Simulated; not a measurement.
# Band structure of 1T-PtTe₂, 1 layers

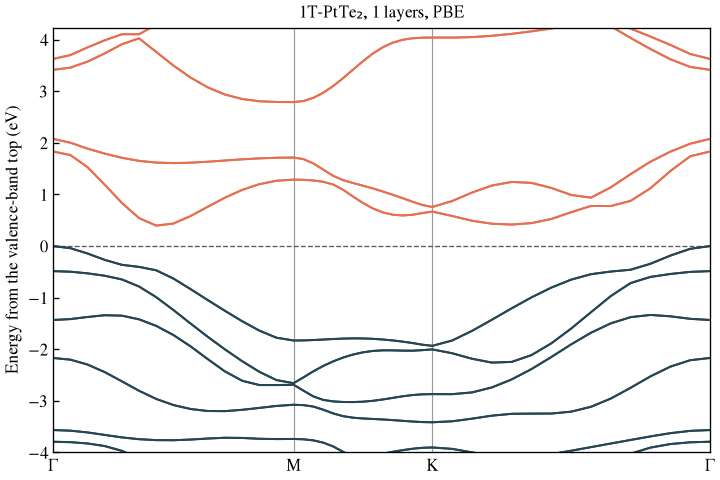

1T-PtTe₂, 1 layers, with a = 4.020 Å in the plane. These bands were calculated with the PBE functional and spin–orbit coupling (a plane-wave cutoff of 420 eV and 12 × 12 × 1 k-points). Zero is the top of the valence band.

Along this path the valence-band top lies at Γ and the conduction-band bottom between Γ and M (about 43 % of the way from Γ). The gap between them is 0.40 eV and indirect; the smallest vertical gap is 0.87 eV, between Γ and M (about 43 % of the way from Γ). The top valence bands (4 of them) reach down to −3.4 eV. Gaps from PBE tend to fall short of measured ones, often by a third or more.

The run (SCF and bands, PBE, spin-orbit, Te2Pt, 3 atoms, k-mesh 12×12×1, cutoff 420 eV) took 5.4 min on 2 threads of Arm Neoverse N1, shared host.
